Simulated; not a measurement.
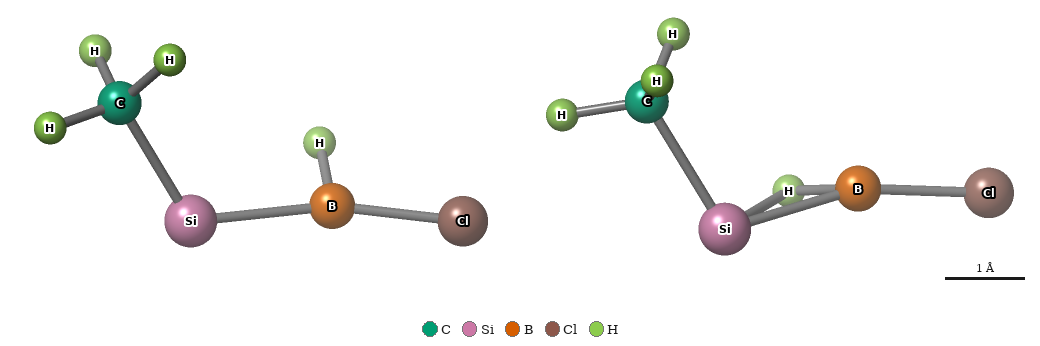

Two geometries of CH4BClSi, drawn at one scale. One is the start of a relaxation, the other its converged end. The picture is a ball-and-stick view, seen from a free direction.

These are results of an electronic-structure code, RKS PBE-D4/def2-SVP, not measurements. Set-up: force threshold 0.03 eV/Å; at most 250 steps.

> Which geometry has the lower energy?

The right one is the relaxed one. Over 19 accepted moves (22 points after the start) the energy falls by 15.4 kcal/mol. Largest force component: 2.4 eV/Å at the start, 0.021 eV/Å at the end. The line search rejected the trial steps at points 8, 11, 17 of the run, counted from 0. The forces were under the threshold at step 12 (counted from 0), but the run went on from there. The atom that moves furthest after the best rigid fit is an H atom (0.89 Å). By element the largest moves are H 0.89 Å, Cl 0.50 Å, Si 0.43 Å, B 0.28 Å, C 0.09 Å. Among the contacts that change: H–Si 2.255 → 1.855 Å, B–H 1.150 → 1.336 Å, C–Si 1.885 → 1.936 Å, B–Cl 1.683 → 1.729 Å. Bond angles that change, for instance: Si–B–H 94.2° → 68.1°, Cl–B–H 103.9° → 116.5°, C–Si–B 117.3° → 106.5°. Among other motions, groups turn about C–Si by about 55°.

Run time: the run behind this (8 atoms in its input) took 17 s on 2 threads of Intel Xeon 6975P-C. Launch command: `dft run in.yaml --threads 2 --pin off --events-out ev --progress --plain --max-ram 4352MiB`. The host was shared, and the program was a development build.
